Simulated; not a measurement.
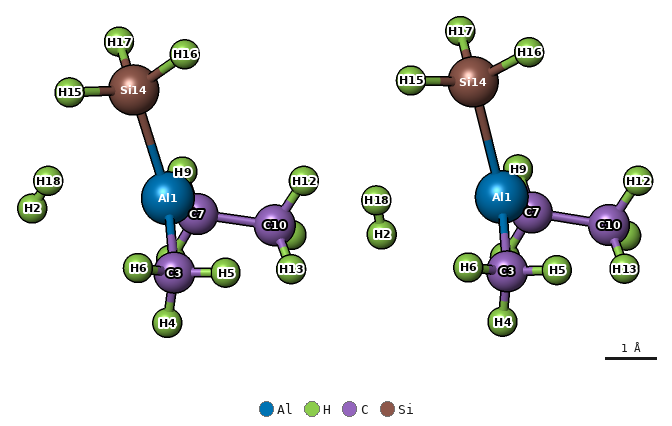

Two geometries of C₃H₁₃AlSi, drawn at one scale. One is the start of a relaxation, the other its converged end. Style: ball-and-stick. Shown from a free direction.

All numbers below come from RKS PBE-D4/6-31G*. Settings: no spin polarisation; force threshold 0.03 eV/Å; at most 50 steps.

> Which geometry has the lower energy?

The right one is the relaxed one. The run was meant to prepare an end point of a later path (reaction) calculation, from a guessed geometry; whether the relaxed structure still is that end point isn't judged here. After 8 accepted moves (9 points after the start) the energy has fallen by 13.5 kJ/mol. The largest force component goes from 1.5 to 0.012 eV/Å. The line search rejected the trial step at point 3 of the run, counted from 0. An H atom moves most after the best rigid fit: 0.58 Å. Largest moves by element: H 0.58 Å, Si 0.18 Å, C 0.07 Å, Al 0.05 Å. Among the contacts that change: Al–Si 2.356 → 2.477 Å, H–H 0.717 → 0.756 Å. Bond angles that change, for instance: Al–Si–H 114.3° → 111.8°. The run took 19 s on 4 threads of Arm Neoverse V1, with other jobs on the host, peak memory 0.18 GiB.

Limits of the set-up: the start holds two separate molecules, 2.4 Å apart at their closest, whose relative position is a soft coordinate.
